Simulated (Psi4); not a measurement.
**BH: polarizability calculation**

The run: polarizability calculation of BH (borane(1)). Method and program: PBE/cc-pVTZ, RKS (Psi4 1.11).

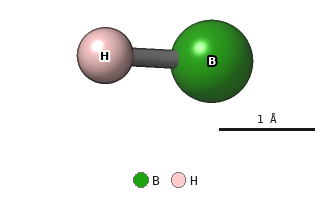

Fig. 1: The input geometry (ball-and-stick view, seen at a tilt).

**Input (calc.dat)**
```
memory 1600 MB

molecule {
  0 1
  B      0.00000000     0.00000000     0.00000000
  H      0.00000000     0.00000000     2.32889848
  units bohr
  symmetry c1
}

set globals {
  basis                cc-pVTZ
  puream               true
  scf_type             pk
  dft_radial_points    150
  dft_spherical_points 974
}

e, wfn = properties('pbe', properties=['dipole_polarizabilities'], return_wfn=True)
```

Launched with:
```bash
psi4 calc.dat calc.out -n 1
```

**What the program printed**
```
Psi4 1.11 release

   => Loading Basis Set <=

    Name: CC-PVTZ
    Role: ORBITAL
    Keyword: BASIS

         ---------------------------------------------------------
                                   SCF
                              RKS Reference
                        1 Threads,   1525 MiB Core
         ---------------------------------------------------------

  ==> Geometry <==

    Molecular point group: c1
    Full point group: C_inf_v

    Geometry (in Bohr), charge = 0, multiplicity = 1:

       Center              X                  Y                   Z               Mass
    ------------   -----------------  -----------------  -----------------  -----------------
         B            0.000000000000     0.000000000000    -0.195314697358    11.009305360000
         H            0.000000000000     0.000000000000     2.133583782642     1.007825032230

  Running in c1 symmetry.

  Rotational constants: A = ************  B =     12.02123  C =     12.02123 [cm^-1]
  Rotational constants: A = ************  B = 360387.34609  C = 360387.34609 [MHz]
  Nuclear repulsion =    2.146937723107621

  Charge       = 0
  Multiplicity = 1
  Electrons    = 6
  Nalpha       = 3
  Nbeta        = 3

  ==> Algorithm <==

  SCF Algorithm Type is PK.
  DIIS enabled.
  MOM disabled.
  Fractional occupation disabled.
  Guess Type is SAD.
  Energy threshold   = 1.00e-06
  Density threshold  = 1.00e-06
  Integral threshold = 1.00e-12

  ==> Primary Basis <==

  Basis Set: CC-PVTZ
    Blend: CC-PVTZ
    Number of shells: 16
    Number of basis functions: 44
    Number of Cartesian functions: 50
    Spherical Harmonics?: true
    Max angular momentum: 3

  ==> DFT Potential <==

   => LibXC <=

    Version 7.1.2

   => Composite Functional: PBE <=

    PBE GGA Exchange-Correlation Functional

    Deriv               =              1
    GGA                 =           TRUE
    Meta                =          FALSE

    Exchange Hybrid     =          FALSE
    MP2 Hybrid          =          FALSE

   => Exchange Functionals <=

    1.0000     XC_GGA_X_PBE

   => Correlation Functionals <=

    1.0000     XC_GGA_C_PBE

   => LibXC Density Thresholds  <==

    XC_GGA_C_PBE:  1.00E-12
    XC_GGA_X_PBE:  1.00E-15

   => Molecular Quadrature <=

    Radial Scheme          =       TREUTLER
    Pruning Scheme         =           NONE
    Nuclear Scheme         =       TREUTLER

    Blocking Scheme        =         OCTREE
    BS radius alpha        =              1
    Pruning alpha          =              1
    Radial Points          =            150
    Spherical Points       =            974
    Total Points           =         281185
    Total Blocks           =           2072
    Max Points             =            256
    Max Functions          =             44
    Weights Tolerance      =       1.00E-15

  ==> Integral Setup <==

  Using in-core PK algorithm.
   Calculation information:
      Number of atoms:                   2
      Number of AO shells:              16
      Number of primitives:             34
      Number of atomic orbitals:        50
      Number of basis functions:        44

      Integral cutoff                 1.00e-12
      Number of threads:                 1

  Performing in-core PK
  Using 981090 doubles for integral storage.
  We computed 9316 shell quartets total.
  Whereas there are 9316 unique shell quartets.

  ==> DiskJK: Disk-Based J/K Matrices <==

    J tasked:                  Yes
    K tasked:                   No
    wK tasked:                  No
    Memory [MiB]:              788
    Schwarz Cutoff:          1E-12

  Cached 100.0% of DFT collocation blocks in 0.347 [GiB].

  Minimum eigenvalue in the overlap matrix is 3.0765133997E-03.
  Reciprocal condition number of the overlap matrix is 7.4495164528E-04.
    Using symmetric orthogonalization.

  ==> Pre-Iterations <==

  SCF Guess: Superposition of Atomic Densities via on-the-fly atomic UHF (no occupation information).

   -------------------------
    Irrep   Nso     Nmo
   -------------------------
     A         44      44
   -------------------------
    Total      44      44
   -------------------------

  ==> Iterations <==

                        Total Energy        Delta E     RMS |[F,P]|

   @RKS iter SAD:   -24.88360500729810   -2.48836e+01   0.00000e+00
   @RKS iter   1:   -25.21417174948163   -3.30567e-01   3.81505e-03 ADIIS/DIIS
   @RKS iter   2:   -25.22936619827192   -1.51944e-02   2.29325e-03 ADIIS/DIIS
   @RKS iter   3:   -25.23842726992647   -9.06107e-03   3.82989e-04 ADIIS/DIIS
   @RKS iter   4:   -25.23866823170511   -2.40962e-04   4.00978e-05 DIIS
   @RKS iter   5:   -25.23867114497209   -2.91327e-06   4.72892e-06 DIIS
   @RKS iter   6:   -25.23867118099198   -3.60199e-08   1.22245e-07 DIIS
  Energy and wave function converged.

  ==> Post-Iterations <==

   Electrons on quadrature grid:
      Ntotal   =    6.0000000000 ; deviation = 3.149e-11

    Orbital Energies [Eh]
    ---------------------

    Doubly Occupied:

       1A     -6.604920     2A     -0.437468     3A     -0.201351

    Virtual:

       4A     -0.126527     5A     -0.126527     6A      0.088205
       7A      0.143405     8A      0.174949     9A      0.174949
      10A      0.213532    11A      0.352140    12A      0.352140
      13A      0.377464    14A      0.377464    15A      0.383297
      16A      0.618119    17A      0.870671    18A      0.870671
      19A      1.126923    20A      1.186215    21A      1.186215
      22A      1.297729    23A      1.622860    24A      1.622860
      25A      1.644688    26A      1.644688    27A      1.692214
      28A      1.692214    29A      1.728763    30A      1.728763
      31A      1.747742    32A      1.913291    33A      1.948437
      34A      1.948437    35A      2.660600    36A      3.337911
      37A      3.337911    38A      3.696323    39A      3.696323
      40A      3.854430    41A      4.125026    42A      4.125026
      43A      4.291789    44A      5.332928

    Final Occupation by Irrep:
              A
    DOCC [     3 ]
    NA   [     3 ]
    NB   [     3 ]

  @RKS Final Energy:   -25.23867118099198

   => Energetics <=

    Nuclear Repulsion Energy =              2.1469377231076212
    One-Electron Energy =                 -37.2394272982945580
    Two-Electron Energy =                  14.0832379231644289
    DFT Exchange-Correlation Energy =      -4.2294195289694700
    Empirical Dispersion Energy =           0.0000000000000000
    VV10 Nonlocal Energy =                  0.0000000000000000
    Total Energy =                        -25.2386711809919788

Computation Completed

Properties will be evaluated at   0.000000,   0.000000,   0.000000 [a0]

Properties computed using the PBE density matrix

 Multipole Moments:

 ------------------------------------------------------------------------------------
     Multipole            Electronic (a.u.)      Nuclear  (a.u.)        Total (a.u.)
 ------------------------------------------------------------------------------------

 L = 1.  Multiply by 2.5417464519 to convert [e a0] to [Debye]
 Dipole X            :         -0.0000000            0.0000000           -0.0000000
 Dipole Y            :          0.0000000            0.0000000            0.0000000
 Dipole Z            :         -0.5643427            1.1570103            0.5926676
 Magnitude           :                                                    0.5926676

 ------------------------------------------------------------------------------------

         ---------------------------------------------------------
                       CPSCF Linear Response Solver
         ---------------------------------------------------------

   ==> Requested Responses <==

    Dipole polarizabilities

   ==> Coupled-Perturbed RKS Solver <==

    Maxiter             =         100
    Convergence         =   1.000E-06
    Number of equations =           3
   -----------------------------------------------------
     Iter   Residual RMS      Max RMS  Remain  Time [s]
   -----------------------------------------------------
    Guess      3.164e+00    3.507e+00       3         1
        1      8.432e-01    8.680e-01       3         2
        2      9.468e-02    1.541e-01       3         3
        3      1.632e-02    2.976e-02       3         4
        4      1.007e-03    2.391e-03       3         5
        5      4.930e-05    1.404e-04       3         6
        6      7.614e-06    2.278e-05       1         7
        7      3.190e-07    8.954e-07       0         8
   -----------------------------------------------------

    Solver has converged.

   ==> Response Properties <==

    => Dipole polarizabilities <=

              X          Y          Z
    ----- ---------- ---------- ----------
      X     19.80562    0.00000    0.00000
      Y      0.00000   19.80562   -0.00000
      Z      0.00000   -0.00000   22.70416

	total time  =         11 seconds =       0.18 minutes

    Psi4 run time: 0:00:11.38
```

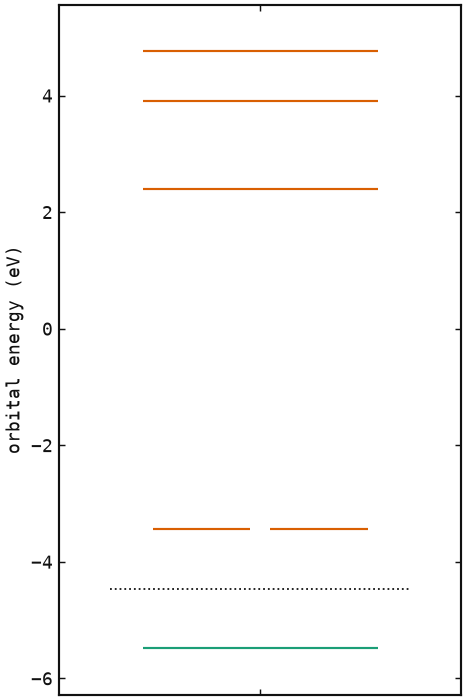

Fig. 2: Orbital energies near the frontier; the dotted line parts filled from empty levels, and levels within 0.02 eV of each other stand side by side. Highest filled −5.48 eV, lowest empty −3.44 eV, 2.04 eV apart.

**Summary**

```json
{"quantity": "outcome", "value": "converged"}
{"quantity": "total energy", "value": "−25.238671 hartree"}
{"quantity": "basis functions", "value": "44"}
{"quantity": "HOMO", "value": "−5.48 eV"}
{"quantity": "LUMO", "value": "−3.44 eV"}
{"quantity": "dipole moment", "value": "1.51 D"}
{"quantity": "hardware", "value": "1 thread of Intel Xeon @ 2.90GHz (Ice Lake), 16 GiB of memory available, shared host"}
{"quantity": "wall time", "value": "13 s"}
{"quantity": "peak memory", "value": "0.63 GiB"}
```
